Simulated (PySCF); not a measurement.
## NMR shielding calculation of C₇H₁₀N (charge +1)

- system: C₇H₁₀N, charge +1
- method: GIAO PBE0/pcSseg-1 NMR shielding, non-relativistic, gas phase (PySCF 2.14.0)

The geometry comes from this level: GFN2-xTB. Figures and captions count atoms from 1; the log counts them from 0 in places.

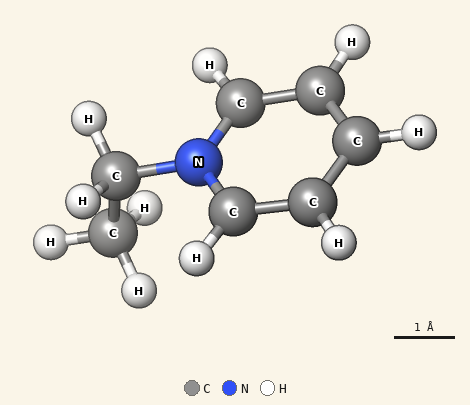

The structure as given in the input (ball-and-stick view, seen at a tilt). Bond lengths as drawn: C–C 1.38 to 1.53 Å, C–H 1.08 to 1.09 Å and C–N 1.34 to 1.46 Å.

### Summary

| quantity | value |
| --- | --- |
| outcome | converged |
| total energy | −326.849183 hartree |
| HOMO | −13.08 eV |
| LUMO | −6.63 eV |
| isotropic shielding, C | 30.4 to 163.0 ppm |
| isotropic shielding, N | 23.1 ppm |
| isotropic shielding, H | 22.6 to 29.9 ppm |
| hardware | 1 CPU thread, shared host |
| wall time | 37 s |
| peak memory | 0.75 GiB |

### Input file
```
{"job": {"kind": "nmr", "xc": "PBE0", "basis": "pcSseg-1"}, "charge": 1, "multiplicity": 1}
C     -2.337805    -0.378088    -0.638233
C     -1.585859     0.165520     0.573804
N     -0.150517     0.141975     0.329396
C      0.557194    -0.951480     0.632132
C      1.907793    -1.026438     0.359579
C      2.540316     0.053719    -0.242836
C      1.786090     1.178115    -0.553519
C      0.438893     1.189846    -0.255852
H     -3.404261    -0.353874    -0.436340
H     -2.143421     0.224630    -1.521773
H     -2.053367    -1.406412    -0.846055
H     -1.805045    -0.441802     1.453609
H     -1.893120     1.193378     0.774241
H      0.030353    -1.769130     1.102568
H      2.454078    -1.919470     0.617284
H      3.595658     0.020870    -0.463755
H      2.235175     2.039291    -1.021519
H     -0.180914     2.045668    -0.481050
```

The first line tells a small driver script what to run in PySCF; the rest is the geometry in Å.

Launch command:
```bash
OMP_NUM_THREADS=1 python <driver script> task.json out
```

### Log
```
coarse grid: 14864 points
cycle   1  E = -326.7556690442  dE =  1.596e+00  |g| = 4.300e-01  |ddm| = 3.812e+00
cycle   2  E = -326.6738224372  dE =  8.185e-02  |g| = 7.355e-01  |ddm| = 9.797e-01
cycle   3  E = -326.8018444077  dE = -1.280e-01  |g| = 8.577e-02  |ddm| = 5.890e-01
cycle   4  E = -326.8033251535  dE = -1.481e-03  |g| = 4.067e-02  |ddm| = 9.781e-02
cycle   5  E = -326.8037499293  dE = -4.248e-04  |g| = 5.323e-03  |ddm| = 3.502e-02
cycle   6  E = -326.8037555456  dE = -5.616e-06  |g| = 2.218e-03  |ddm| = 5.723e-03
final grid: 143168 points
cycle   7  E = -326.8491698025  dE = -4.588e-05  |g| = 7.082e-03  |ddm| = 4.008e-02
cycle   8  E = -326.8491691525  dE =  6.500e-07  |g| = 7.346e-03  |ddm| = 1.224e-02
cycle   9  E = -326.8491827429  dE = -1.359e-05  |g| = 1.246e-03  |ddm| = 6.458e-03
cycle  10  E = -326.8491831178  dE = -3.750e-07  |g| = 4.060e-04  |ddm| = 1.319e-03
cycle  11  E = -326.8491831556  dE = -3.772e-08  |g| = 9.373e-05  |ddm| = 3.201e-04
cycle  12  E = -326.8491831574  dE = -1.865e-09  |g| = 2.908e-05  |ddm| = 8.426e-05
cycle  13  E = -326.8491831576  dE = -1.877e-10  |g| = 6.954e-06  |ddm| = 2.694e-05
```

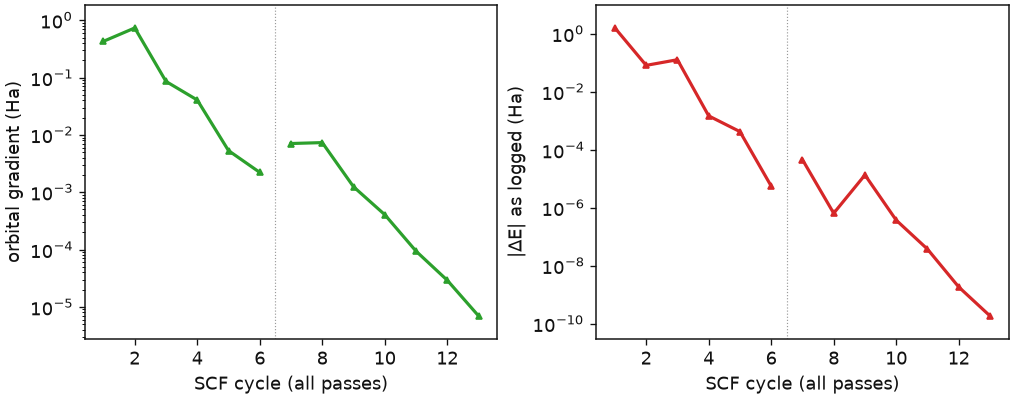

Convergence of the self-consistent field: orbital gradient and size of the energy change against the SCF cycle. The dotted line marks the change from a coarse to the final integration grid. The first 6 cycles use a coarse grid, the final grid takes over at cycle 7, and the field converges after 13 cycles in all.

```
converged SCF energy = -326.8491831576

GIAO shielding tensors (ppm)
atom      isotropic    diamagn.    paramagn.     s11        s22        s33       span
  0 C      162.994     247.780     -84.786    147.748    154.213    187.020     39.272
  1 C      126.405     247.581    -121.176    102.315    105.004    171.897     69.583
  2 N       23.123     336.508    -313.385   -115.949    -37.938    223.256    339.205
  3 C       37.790     255.132    -217.342    -57.718     23.953    147.136    204.854
  4 C       48.741     256.828    -208.087    -61.505     26.785    180.943    242.449
  5 C       30.403     253.288    -222.886    -87.357    -10.362    188.927    276.284
  6 C       48.737     256.844    -208.107    -61.563     26.837    180.935    242.498
  7 C       37.745     255.085    -217.340    -57.792     24.010    147.017    204.810
  8 H       29.559      26.809       2.750     25.389     25.759     37.529     12.140
  9 H       29.896      29.872       0.024     25.333     29.198     35.157      9.824
 10 H       29.900      29.895       0.005     25.337     29.203     35.160      9.823
 11 H       27.056      30.291      -3.236     22.966     26.481     31.721      8.755
 12 H       27.055      30.281      -3.226     22.963     26.487     31.715      8.752
 13 H       23.008      31.879      -8.871     18.402     22.551     28.072      9.670
 14 H       23.143      29.206      -6.063     19.810     23.438     26.182      6.372
 15 H       22.601      28.197      -5.596     19.716     22.233     25.854      6.138
 16 H       23.143      29.172      -6.029     19.811     23.434     26.184      6.372
 17 H       23.010      31.841      -8.831     18.401     22.545     28.085      9.684
```

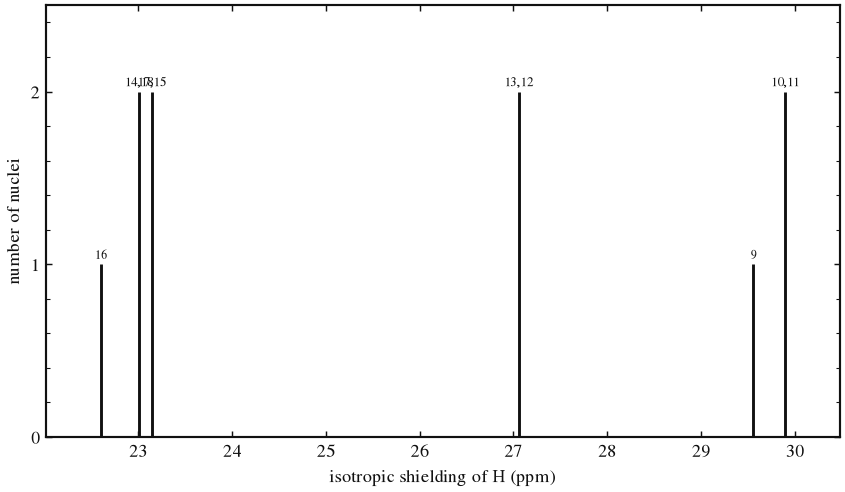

Isotropic shieldings of the hydrogen nuclei in this fixed geometry, labelled by atom number; shielding grows to the right, so chemical shift grows to the left. The least shielded is H16 (22.6 ppm), the most shielded H11 (29.9 ppm).

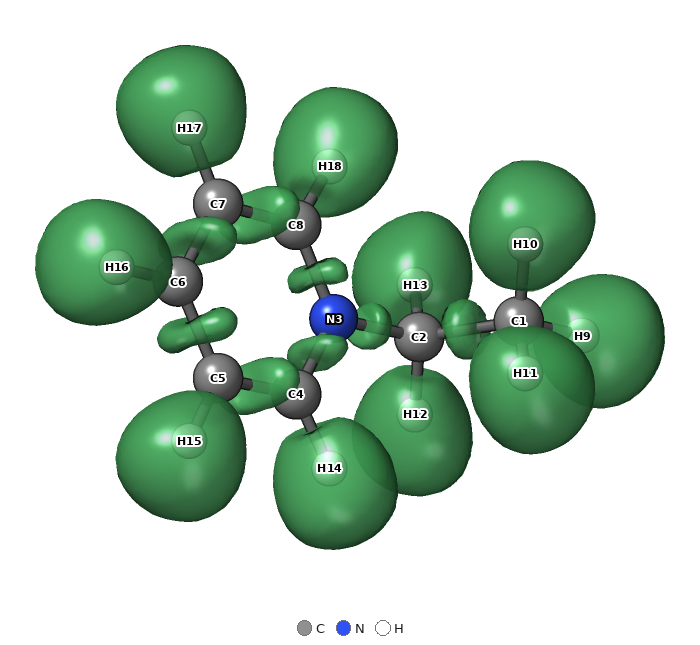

Isosurface of the ELF at 0.85 (green), seen at an oblique angle. Only the valence region is drawn (cores and ρ < 0.01 e/Å³ removed). The ELF exceeds this value in five regions between bonded C–C atoms (shared pairs), three regions between bonded C–N atoms (shared pairs) and ten regions around hydrogen nuclei. Profiles from the grid: C–N (1.34 Å): the ELF peaks at about 0.90 between the atoms (a shared electron pair).

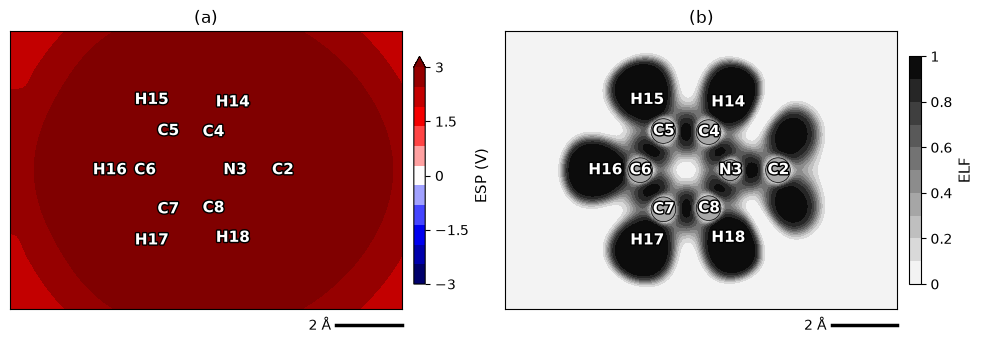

(a) molecular electrostatic potential; (b) ELF on the plane of atoms C4, C5 and H15. Grey discs, where drawn, cover atomic cores. The section cuts through C, N and H sites. C–N (1.34 Å): the ELF peaks at about 0.90 between the atoms, which marks localised, shared-pair bonding. C–C (1.38 Å): the ELF peaks at about 0.95 between the atoms (localised, shared-pair bonding). C–H (1.08 Å): the ELF climbs to about 1 towards the hydrogen, as it does in any bond to H; a covalent bond by its length. The potential has no marked negative region in this plane.

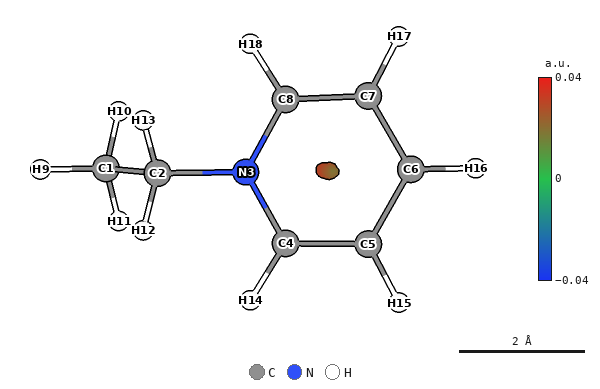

Non-covalent interaction (NCI) plot: the surface where the reduced density gradient is 0.5, for densities under 0.05 a.u., coloured by sign(λ₂)ρ; seen face on.

Hardware used: one thread of Arm Neoverse V1. The machine was shared with other jobs.
